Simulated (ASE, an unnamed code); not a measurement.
# Random rock-salt alloy of TaC and ZrC (64 atoms): cost and accuracy of settings, part 3 of 3

Aim: see how far forces, energy and pressure of random rock-salt alloy of TaC and ZrC (64 atoms) move when the settings change, and what each change costs. A setting counts as converged where the r.m.s. difference of forces stays under 1 % of the r.m.s. force.

unnamed code; Kohn-Sham DFT, PBE, PAW (set soft_2), plane waves.

The cell: 9 Zr, 32 C and 23 Ta. The host structure and its lattice constant were typed by rule, without a check against the phase diagram. Spin–orbit coupling is left out.

So far. Step 7 (Functional r2SCAN (500 eV)): Forces differ from the reference by 41 meV/Å r.m.s., 9.3 % of their size; the pressure by -1.7 GPa. It took 2 min and 9 cycles; the reference's time can't be set against it, since the two runs asked for unlike analyses. Step 8 (Cutoff 200 eV): Forces differ from the reference by 46 meV/Å r.m.s., 10 % of their size, far over a tolerance of 1 %; the energy by +1262 meV/atom and the pressure by -2.8 GPa. The setting is coarser than the default on purpose.

### Step 10. The reference in detail

The comparisons rest on this run, so its electronic structure is set out here.

Length of the force by element:

```csv
element,coordination,atoms,mean length of the force (eV/Å),spread,least,most
C,all,32,0.825,0.350,0.25,1.67
Ta,all,23,0.513,0.208,0.144,0.992
Zr,all,9,0.675,0.281,0.332,1.25
```

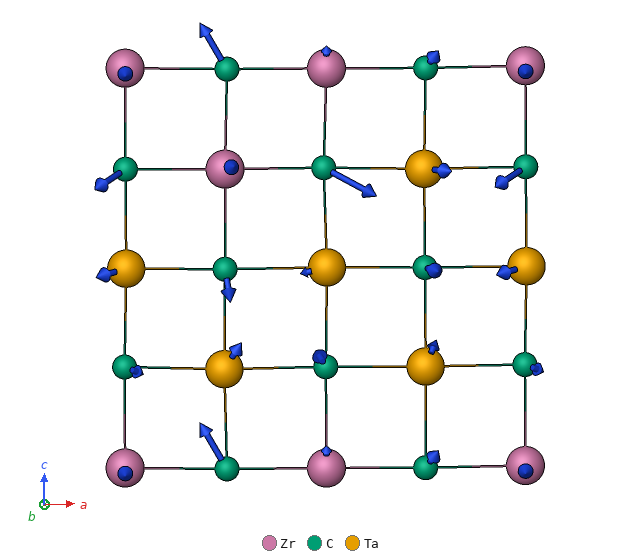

Forces as arrows; the longest in the cell is 1.67 eV/Å. Drawn is a slice 4 Å thick, seen along the normal of the ac plane.

Löwdin charges by element (they lack the spilled electrons, 0.027 e an atom on average):

```csv
element,coordination,atoms,mean charge (e),spread,least,most
C,all,32,-0.784,0.0179,-0.822,-0.749
Ta,all,23,0.907,0.0158,0.872,0.929
Zr,all,9,0.663,0.0068,0.655,0.675
```

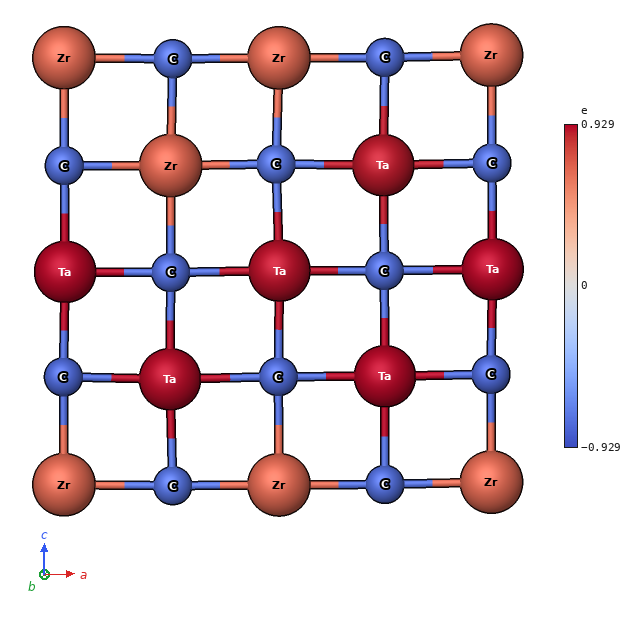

Atoms coloured by Löwdin charge. Drawn is a slice 4 Å thick, seen along the normal of the ac plane.

Charge against the make-up of the first shell:

```csv
Zr neighbours of C,atoms,mean charge (e)
0,2,-0.812
1,15,-0.796
2,7,-0.78
3,7,-0.761
4,1,-0.749
```

Density of states as counts of states in windows of 1 eV (from the Fermi level), total and the larger projections:

```csv
from (eV),to (eV),total,Ta d,C p,Zr d
-10,-9,1.5,0.0,0.0,0.0
-9,-8,0.0,0.0,0.0,0.0
-8,-7,2.9,0.9,1.2,0.3
-7,-6,15.9,4.7,7.2,1.3
-6,-5,27.5,7.7,13.9,2.1
-5,-4,59.1,20.6,30.1,5.0
-4,-3,63.0,22.0,30.6,7.8
-3,-2,16.0,4.2,8.1,3.1
-2,-1,11.8,3.4,7.0,1.1
-1,0,16.8,8.0,6.5,1.6
0,1,19.2,10.1,4.8,3.0
1,2,25.7,15.6,5.6,3.4
2,3,42.1,27.8,5.9,6.1
```

Between -26 and -10 eV lie 63 more states.

The stored curve holds about 277 of the 535 electrons; the rest, give or take the few that broadening carries across the Fermi level, lie in deeper levels below its range.

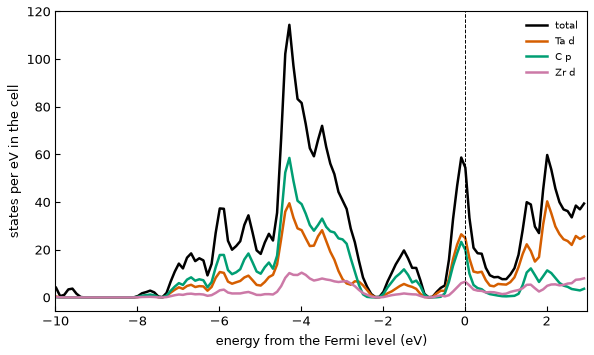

Total and projected density of states, with the broadening of the input.

The levels nearest the highest filled one (over half full), pooled over k-points and spins:

```csv
level less the highest filled one (eV),occupation
-0.0178,1.24
-0.0141,1.2
-0.0139,1.20
-0.0099,1.16
-5.0e-4,1.07
0,1.06
0.0076,0.986
0.0099,0.963
0.0117,0.945
0.016,0.902
0.0249,0.815
0.0258,0.806
```

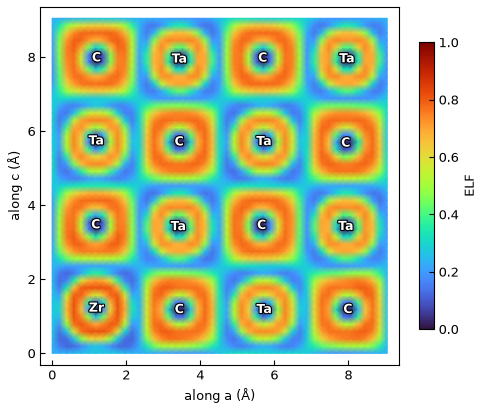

ELF in the ac plane at fractional y = 0.000, with atoms of Zr and C and Ta within 0.2 Å of it. It is the smooth field of the valence electrons, not physical close to the nuclei. The map starts off the cell's origin, so that atoms lie inside it.

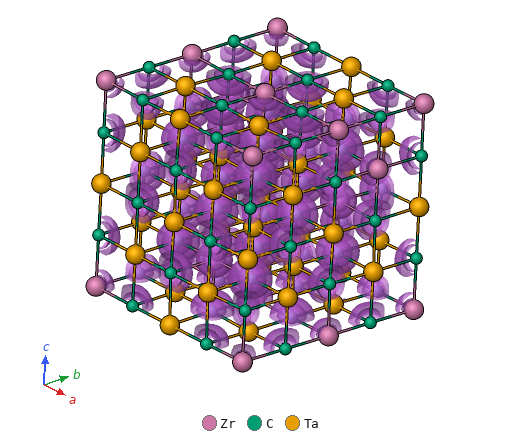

Surface of ELF = 0.75.

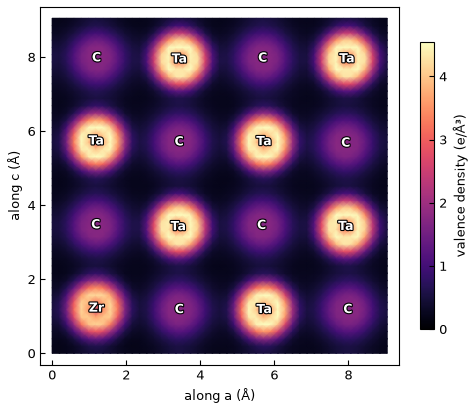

Valence density in the ac plane at fractional y = 0.000, with atoms of Zr and C and Ta within 0.2 Å of it. It is the smooth field of the valence electrons, not physical close to the nuclei. The map starts off the cell's origin, so that atoms lie inside it.

Mean Löwdin charges: C -0.78, Ta +0.91, Zr +0.66 e (they miss 0.32 % of the electrons, so they add up to more than the cell's charge). The charge on C changes by +0.017 e for each Zr neighbour that takes the place of another kind, on average.

### Step 11. Local order

Bonds and neighbours are counted at the geometry of the runs.

Density 12.0 g/cm³, 11.57 Å³ an atom.

Pair distribution functions g(r), in bins of 0.2 Å:

```csv
r (Å),total,C-C,C-Ta,C-Zr,Ta-Ta,Ta-Zr,Zr-Zr
2.10,0.03,0.00,0.00,0.22,0.00,0.00,0.00
2.30,5.37,0.00,10.81,10.56,0.00,0.00,0.00
2.50,0.00,0.00,0.00,0.00,0.00,0.00,0.00
2.70,0.00,0.00,0.00,0.00,0.00,0.00,0.00
2.90,0.00,0.00,0.00,0.00,0.00,0.00,0.00
3.10,2.73,5.55,0.00,0.00,5.30,5.55,5.05
3.30,2.67,5.25,0.00,0.00,5.25,5.85,4.17
3.50,0.00,0.00,0.00,0.00,0.00,0.00,0.00
3.70,0.00,0.00,0.00,0.00,0.00,0.00,0.00
3.90,2.40,0.00,4.79,4.80,0.00,0.00,0.00
4.10,0.00,0.00,0.00,0.00,0.00,0.00,0.00
4.30,0.00,0.00,0.00,0.00,0.00,0.00,0.00
4.50,1.35,2.70,0.00,0.00,2.72,2.65,2.85
4.70,0.00,0.00,0.00,0.00,0.00,0.00,0.00
4.90,0.07,0.00,0.15,0.12,0.00,0.00,0.00
5.10,4.25,0.00,8.48,8.51,0.00,0.00,0.00
5.30,0.00,0.00,0.00,0.00,0.00,0.00,0.00
5.50,3.56,7.12,0.00,0.00,7.17,6.94,7.37
5.70,0.04,0.07,0.00,0.00,0.07,0.09,0.23
5.90,0.00,0.00,0.00,0.00,0.00,0.00,0.00
6.10,0.00,0.00,0.00,0.00,0.00,0.00,0.00
6.30,0.73,1.51,0.00,0.00,1.29,1.65,0.90
6.50,0.62,1.19,0.00,0.00,1.22,1.55,0.53
6.70,2.09,0.00,4.12,4.36,0.00,0.00,0.00
6.90,0.91,0.00,1.88,1.65,0.00,0.00,0.00
7.10,2.05,4.21,0.00,0.00,3.92,4.18,3.56
7.30,0.11,0.11,0.00,0.00,0.30,0.38,0.14
7.50,1.97,0.00,3.92,3.93,0.00,0.00,0.00
```

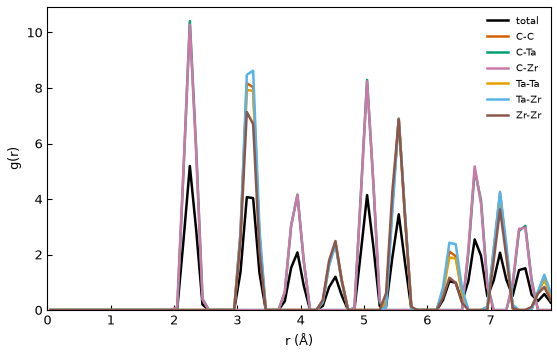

Pair distribution functions, lightly smoothed.

Bonds by pair of elements; cutoffs follow the first minimum of g(r), held within bounds set by covalent radii, and pairs that aren't listed don't count as bonded (cutoffs were set anew for this text, so counts can differ from the run's own analysis):

```csv
pair A-B,cutoff (Å),bonds,mean length (Å),spread (Å),shortest (Å),B about A,A about B
C-Ta,2.73,138,2.26,0.026,2.21,4.31,6
C-Zr,2.73,54,2.26,0.025,2.19,1.69,6
```

How many atoms have how many bonded neighbours:

```csv
element,mean,6
C,6,32
Ta,6,23
Zr,6,9
```

For some of the pairs, g(r) has its first main peak near 3.20 Å (C-C), 2.26 Å (C-Ta), 2.26 Å (C-Zr), 3.20 Å (Ta-Ta), 3.20 Å (Ta-Zr) and 3.20 Å (Zr-Zr). Counting bonds as in the table, all C atoms have 6, all Ta atoms have 6 and all Zr atoms have 6 bonded neighbours.

Local excerpt of 8 atoms (numbers count through the whole input) about Ta13, picked at random; x, y, z are measured from there.

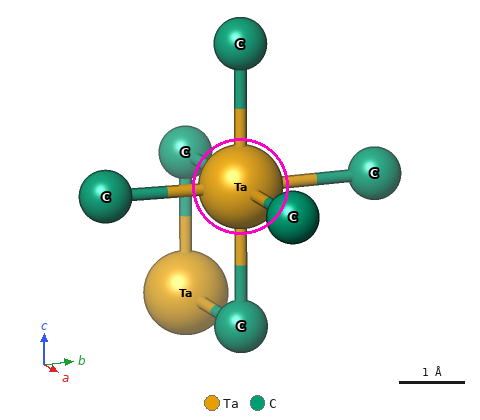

The atoms of the table, within 3.2 Å (arrows a, b, c point along x, y, z); some may hide others; the central atom is ringed.

```csv
atom,x,y,z,distance (Å),bonds,Löwdin charge (e),Fx,Fy,Fz (eV/Å)
Ta13,0.00,0.00,0.00,0.00,6,0.93,0.04,0.08,0.54
C10,-0.01,0.01,-2.24,2.24,6,-0.80,-0.02,0.37,-0.02
C14,-2.24,-0.02,0.03,2.24,6,-0.78,-0.16,0.84,-0.56
C12,0.00,2.24,0.00,2.24,6,-0.79,0.00,-0.59,0.16
C46,2.25,-0.04,0.03,2.25,6,-0.79,0.14,1.27,0.03
C28,0.00,-2.26,0.05,2.26,6,-0.75,-0.14,0.92,0.07
C2,0.00,0.00,2.28,2.28,6,-0.80,0.78,-0.03,0.05
Ta9,-2.25,-0.01,-2.21,3.15,6,0.89,-0.46,0.21,-0.44
```

The column of bonds counts only the pairs C-Ta within 2.73 Å, C-Zr within 2.73 Å; other neighbours, such as metal atoms beside each other in a compound, aren't counted, and periodic images can show an atom twice.

### Step 12. Summary of results

```yaml
free_energy_per_atom: -4283.8584 eV/atom
density: 12.03 g/cm³
pressure: 2.677 GPa
r_m_s_force_component: 0.4421 eV/Å
wall_time_of_the_7_dft_runs: 8.9 min
```

In words: Tightening the reference moves its forces by 0.090 % with a cutoff of 600 eV, within the tolerance. No finished run tests a denser k-mesh on its own, so convergence there is open, and in a cell without a clear gap sampling can be the largest error. Of the other numerical variants, cutoff 200 eV (10 %) and Γ point alone (52 %) lie over 1 %. Among the changes of functional, dispersion, potentials or spin set against this reference that can be judged, functional r2SCAN (500 eV) moves the forces most, by 41 meV/Å r.m.s. (9.3 %). Left aside here: spin polarised (0.027 meV/Å).

75 levels are partly filled, by over 2 % (on the run's k-points): no clear gap opens at this level. Counting bonds as in the table, all C atoms have 6, all Ta atoms have 6 and all Zr atoms have 6 bonded neighbours.

Caveats: The geometry was built by rule, was displaced at random and isn't relaxed at this level: its force components are 0.44 eV/Å r.m.s. The pressure of 2.7 GPa belongs to a cell and atoms that aren't relaxed at this level.

Measured cost of this study's runs, whether or not they are used above (Zr9Ta23C32, 64 atoms), on shared hosts:

| program | run | level | k-mesh | cutoff | hardware | wall time |
| --- | --- | --- | --- | --- | --- | --- |
| ASE | building the cell | – | – | – | 1 thread of Intel Xeon at 2.80GHz (Skylake/Cascade Lake) | 0.95 s |
| unnamed code | SCF and DOS | PBE | 2×2×2 | 420 eV | 4 threads of Intel Xeon 6975P-C (Granite Rapids) | 71 s |
| unnamed code | SCF and DOS | PBE | 2×2×2 | 600 eV | 4 threads of Intel Xeon 6975P-C (Granite Rapids) | 1.8 min |
| unnamed code | SCF and DOS (altered settings) | PBE | 1×1×1 | 420 eV | 4 threads of Intel Xeon 6975P-C (Granite Rapids) | 7.8 s |
| unnamed code | SCF and DOS | PBE, spin-polarised | 2×2×2 | 420 eV | 4 threads of Intel Xeon 6975P-C (Granite Rapids) | 2.3 min |
| unnamed code | SCF and DOS | PBE+D3(BJ) | 2×2×2 | 420 eV | 4 threads of Intel Xeon 6975P-C (Granite Rapids) | 64 s |
| unnamed code | SCF and DOS | r2SCAN | 2×2×2 | 500 eV | 4 threads of Intel Xeon 6975P-C (Granite Rapids) | 2 min |
| unnamed code | SCF and DOS (altered settings) | PBE | 2×2×2 | 200 eV | 4 threads of Intel Xeon 6975P-C (Granite Rapids) | 26 s |

[Logs are printed without paths, hosts, clocks, repeated set-up lines and the standing remarks that a program may print on its own settings, such as how far it seeks lower states.]

[Hosts, paths, dates, database ids (printed as entryN), source tags and the programs' standing remarks are cut or masked in the printed files.]
